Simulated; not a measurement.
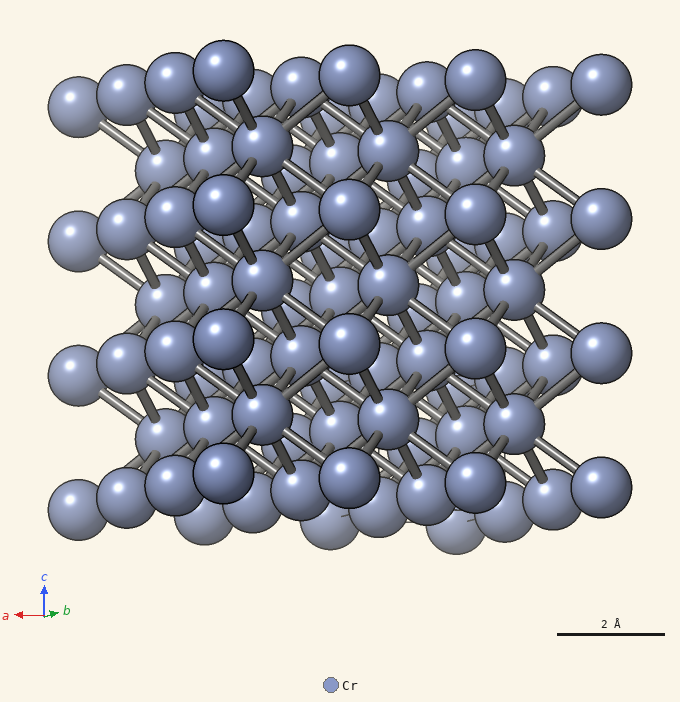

**Figure 1.** The structure (ball-and-stick view of the cell 2 times as large as that of the calculation, set on its symmetry axes, repeated 3 × 3 × 3, seen at an oblique angle).

**Run report: Cr, single-point calculation**

- system: Cr (Im-3m, 1 atom in the cell)
- method: DFT, PBE, PAW with the program's default frozen-core files, scalar-relativistic, spin-polarised

Its volume is 0.70 times that of the source entry. It belongs to a series of runs on one base structure; here: volume scaled by 0.698, to set the pressure.

**Input file**
```yaml
crystal:
  lattice:
    - [-1.2633659716, 1.2633659716, 1.2633659716]
    - [1.2633659716, -1.2633659716, 1.2633659716]
    - [1.2633659716, 1.2633659716, -1.2633659716]
  atoms:
    - { symbol: Cr, position: [0.0, 0.0, 0.0], spin: 2.0 }
magnetization:
  spin_polarized: true
kpoints:
  mp_grid: { grid: [21, 21, 21] }
scf:
  occupations: { method: fermi_dirac, width: 0.05 }
hamiltonian:
  xc: pbe
  pseudopotentials: { kind: paw }
output:
  forces: true
  stress: true
  eigenvalues: true
```

Launch command:
```bash
dft run input.yaml --threads 2 --pin off --max-ram 7168MiB --backend cpu --events-out ev --progress --plain --runs-dir out
```

**What the program printed**
```
Engine: dft, aarch64-unknown-linux-gnu
Pseudopotentials: kind: paw
Pseudopotential: Cr, paw, valence charge 14, recommended cutoff 420 eV (normal), Cr.paw
Functional definition: PBE
  parameter kappa = 0.804
  parameter beta = 0.06672455060314922
  exchange = pbe_x(kappa = kappa, mu = beta*pi^2/3)
  correlation = pbe_c(beta = beta)
Crystal: 1 atoms, lattice volume = 8.066 Å³
Basis set: ecut = 420 eV, 141 PW (Γ), exchange–correlation on 30×30×30 points (8 copies of the dense FFT grid, shifted against one another)
Bands: 12, of which v1, the nominal top of the filled ones, is band 7 counted from 1 (6 counted from 0)
Symmetry: 48 space group operations
Space group: Im-3m (ITA 229), of the structure as read, at distance tolerance 2.0e-5 Å
Magnetic group: BNS 229.140 (UNI 1642), of the structure as read, at distance tolerance 2.0e-5 Å
k-points: 286 of 9261
Non-local potential: Cr, projectors of the file, l = 0: 3, l = 1: 2, l = 2: 3, l = 3: 1
PAW form: soft (Blöchl's): semilocal exchange-correlation on the pseudo side does not see the compensation charge
PAW one-centre angular grid: Cr, 590 points (default); XC on 64 Gauss nodes
Initial density: superposition of atomic densities (chi_scale 0.1, normalization cell)
Starting moments: Σ|m| = 2 μB on 1 of 1 site
Initial wavefunctions: pseudopotential atomic-orbital guess
Functional: x = pbe(κ = 0.804, μ = 0.2195149727645171), c = pbe(β = 0.06672455060314922)
SCF iter   1: F=—  HF=-3379.014712 eV  |F-HF|=—  |Δ(HF+E_count)|=         —  Δρ=3.18e-1 (↑3.18e-1 ↓1.29e-1)  dr2=4.39e0  dr2_m=2.90e0  M=0.064 μB ∫|m|=0.067 μB  β_m=0.30  ethr=3.10e-3  ⟨swp⟩=4.4  Hψ=31980  notcnv=0
Mixer restart at iter 1: flushing history
preconditioner: auto → none  [metal: Δε(μ)=0.008 eV  Ē_g=13.863 eV  σ=0.050 eV  W_gap=0.04  n_scr=0 (ndim 8)  ℏωp=32.0 eV  f_vac=0.000  D(μ)=0.36/eV (n_scr^D=0)]
SCF iter   2: F=—  HF=-3376.052361 eV  |F-HF|=—  |Δ(HF+E_count)|=    2.96e0  Δρ=1.58e-1 (↑1.58e-1 ↓1.19e-1)  dr2=2.89e-1  dr2_m=1.34e0  M=0.094 μB ∫|m|=0.095 μB  β_m=0.42  ethr=3.10e-3  ⟨swp⟩=2.1  Hψ=17886  notcnv=0  defer=366
SCF iter   3: F=—  HF=-3376.028342 eV  |F-HF|=—  |Δ(HF+E_count)|=   2.40e-2  Δρ=6.18e-2 (↑5.82e-2 ↓6.18e-2)  dr2=7.14e-3  dr2_m=2.59e-1  M=0.054 μB ∫|m|=0.054 μB  β_m=0.58  ethr=2.06e-3  ⟨swp⟩=2.0  Hψ=9753  notcnv=0  defer=360
SCF iter   4: F=—  HF=-3376.182996 eV  |F-HF|=—  |Δ(HF+E_count)|=   1.55e-1  Δρ=4.22e-3 (↑3.72e-3 ↓4.22e-3)  dr2=2.33e-3  dr2_m=3.36e-4  M=0.005 μB ∫|m|=0.005 μB  β_m=0.79  ethr=5.10e-5  ⟨swp⟩=2.0  Hψ=12899  notcnv=0  defer=360
SCF iter   5: F=—  HF=-3376.185998 eV  |F-HF|=—  |Δ(HF+E_count)|=   3.00e-3  Δρ=1.36e-3 (↑1.36e-3 ↓6.83e-4)  dr2=2.22e-4  dr2_m=9.79e-6  M=0.000 μB ∫|m|=0.001 μB  β_m=0.72  ethr=1.67e-5  ⟨swp⟩=1.4  Hψ=7238  notcnv=0  defer=360
SCF iter   6: F=—  HF=-3376.185941 eV  |F-HF|=—  |Δ(HF+E_count)|=   5.67e-5  Δρ=1.74e-4 (↑1.74e-4 ↓7.18e-5)  dr2=7.33e-7  dr2_m=1.00e-6  M=0.000 μB ∫|m|=0.000 μB  β_m=0.86  ethr=1.59e-6  ⟨swp⟩=2.8  Hψ=10561  notcnv=0  defer=360
SCF iter   7: F=—  HF=-3376.185952 eV  |F-HF|=—  |Δ(HF+E_count)|=   1.06e-5  Δρ=5.38e-5 (↑2.52e-5 ↓5.38e-5)  dr2=1.59e-7  dr2_m=7.19e-8  M=0.000 μB ∫|m|=0.000 μB  β_m=0.86  ethr=5.23e-9  ⟨swp⟩=2.7  Hψ=10724  notcnv=0  defer=360
SCF iter   8: F=—  HF=-3376.185952 eV  |F-HF|=—  |Δ(HF+E_count)|=   7.69e-8  Δρ=2.56e-6 (↑7.29e-7 ↓2.56e-6)  dr2=4.01e-10  dr2_m=1.29e-10  M=-0.000 μB ∫|m|=0.000 μB  β_m=0.93  ethr=1.14e-9  ⟨swp⟩=2.3  Hψ=9995  notcnv=0  defer=360
SCF iter   9: F=-3376.185952 eV  HF=-3376.185952 eV  |F-HF|=5.91e-12  |Δ(HF+E_count)|=  7.30e-10  Δρ=2.98e-7 (↑1.83e-7 ↓2.98e-7)  dr2=9.66e-12  dr2_m=4.68e-13  M=-0.000 μB ∫|m|=0.000 μB  ethr=2.86e-12  ⟨swp⟩=3.4  Hψ=23916  notcnv=0
SCF 1 converged in 9 iterations: F = -3376.185952 eV  dr2 = 9.66e-12
  greatest PAW one-centre occupation: 1.000 electrons in one spin orbital (limit 2), on the Cr atom at site 0 (counted from 0), in its partial waves of l = 0
```

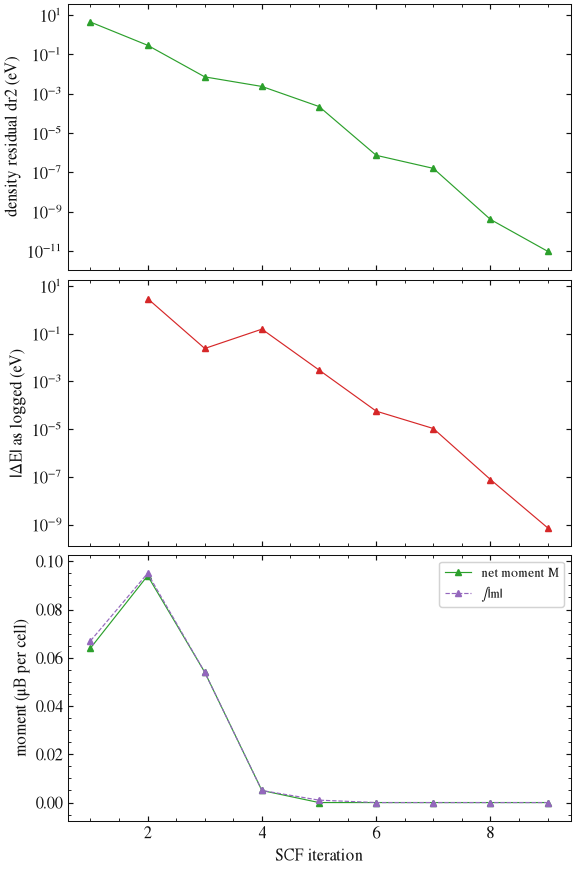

**Figure 2.** Convergence of the self-consistent field: density residual dr2, size of the energy change and magnetic moment against the SCF iteration. The residual falls at every step. The net moment stays at 0.0 μB per cell, and ∫|m| falls to zero.

```
the search or the solves at the SCF's close seem to have found levels that the self-consistency loop had missed (the run counts 2). By its estimate they hold under 1e-12 electrons; where the run keeps them, the occupations were computed again with them
WARN: the starting moments were not kept: the SCF closed with an absolute magnetisation of 3.2e-7 μB, where they sum to 2 μB in size (1 site). That is at most 0.1 of that sum. Measured as dr2_m measures the in/out step, that magnetisation stands 7.4e-14 eV from none, at or under the dr2_threshold of 1.0e-7 eV: it is no larger than a step whose dr2_m would equal this threshold. The system may hold no moment; this SCF shows only that its start led to no more than that. To try another start: raise the starting moments (crystal.atoms[].spin, magnetization.per_species, magnetization.initial_magnetization, or on a non-collinear deck that types none of these the spinor_matrix: blocks that start its atoms; where the total moment is fixed, keep their sum and leave initial_magnetization as it is; typed ones take the place of any that the run laid by itself, positive ones on a crystal's lanthanoids without a Hubbard term where scf.initial_density.shell_occupations: [] is typed) or, if the notice of its spin-set hold's release reads "site moments contracting" or "site moments show no strong build", lengthen the hold (scf.mixing.spin_hold: { on: { confirm: 4 } }). Each may lead to a state that holds a moment. A second SCF, from the converged charge density, with the starting moments and any scf.initial_density.shell_occupations laid on it anew, would have followed, and was not run: the deck does not ask for one (magnetization.retry_lost_moments is false, the default). To let it run, set magnetization.retry_lost_moments: true and run the deck again, where that key's refused combinations let it; where memory then withholds it, that run's warning says so.
SCF converged after 9 iterations
Magnetization: -0.0000 μB (7.0000 up, 7.0000 down)
Absolute magnetization: 0.0000 μB (∫|ρ↑−ρ↓|, with the PAW one-centre terms)
Spin contamination: 0.0000 ħ² per cell (⟨S²⟩ above its minimum at these occupations)
Per-site moments (μB) at R_I (Å): [(-1.9333272758948066e-7, 0.9026382961879881)]
Free energy (F): -3376.185952 eV
Harris-Foulkes:  -3376.185952 eV  (|F-HF|=5.91e-12)
Internal energy: -3376.181378 eV  (E = F + TS)
E sigma→0 (E₀):  -3376.183665 eV
Entropy (-TS):   -0.004573 eV (-4.573 meV/atom)
Fermi energy:    29.126956 eV
--- Per-component energies (eV) ---
  E_band       = -16.912471
  E_kinetic    = 357.653965
  E_local      = -856.922977  (includes V_loc(G=0)·N_el)
  E_nonlocal   = 84.910570
  E_hartree    = 414.787736
  E_xc         = -144.117359
  E_vxc        = -184.284045  (∫ρ·V_xc dr)
  E_paw        = -1200.002803  (= ΣΔE_a)
  E_vpaw       = -247.846023  (= ΣTr[D̂ρ^β])
  E_aug_tail   = 0.000438  (compensation charges beyond the density's cutoff)
  E_ewald      = -2032.490949
  E_smearing   = -0.004573  (= −TS)
  E_closure    = 0.000000  (closes the sum)
  Σ components = -3376.185952   (vs F -3376.185952, Δ=0.00e0)
--- Forces (eV/Å), atoms counted from 1 ---
  atom   1  Cr    -0.00000000     0.00000000    -0.00000000
  max |Σ_I F_I| component: 1.25e-31 eV/Å
--- Stress (GPa, compression-positive) ---
      193.047602       0.000000      -0.000000
        0.000000     193.047602      -0.000000
        0.000000      -0.000000     193.047602
  P = ⅓ Tr σ = 193.0476 GPa (1930.476 kbar)
--- Band table (eV; the first three rows and the last of 572) ---
  k-point 0 ↑: bands = ["-43.3553", "-13.0018", "-13.0018", "-13.0018", "20.3056", "27.4677", "27.4677", "27.4677", "30.7050", "30.7050", "54.0897", "54.0897"]
  k-point 1 ↑: bands = ["-43.3386", "-13.0661", "-13.0202", "-13.0027", "20.4459", "27.4008", "27.4582", "27.5799", "30.6208", "30.7090", "54.0165", "54.1120"]
  k-point 2 ↑: bands = ["-43.2898", "-13.2518", "-13.0735", "-13.0054", "20.8510", "27.2093", "27.4168", "27.9106", "30.4154", "30.7241", "53.7574", "54.1192"]
  k-point 285 ↓: bands = ["-42.0747", "-14.7521", "-14.7387", "-14.7387", "21.8751", "21.8980", "32.8999", "32.8999", "32.9737", "43.4332", "43.8624", "43.8624"]
```

**Summary**

| quantity | value |
| --- | --- |
| outcome | converged |
| space group (tolerance 0.01 Å) | Im-3m (229) |
| electrons treated | 14 |
| free energy | −3376.1860 eV |
| Fermi energy | 29.127 eV |
| net moment of the cell | 0.00 μB |
| integrated absolute moment | 0.00 μB |
| pressure | 193.05 GPa |
| largest force (length of the vector) | under 0.001 eV/Å |
| hardware | 2 threads of Arm Neoverse V1, 24 GiB of memory available, shared host |
| wall time | 3.5 s (CPU time 6.5 s) |
| peak memory | 0.32 GiB |

**Notes**

The program warns: some starting moments were not kept. The cell is under a pressure of 193 GPa at this level, so it is not at its equilibrium volume.
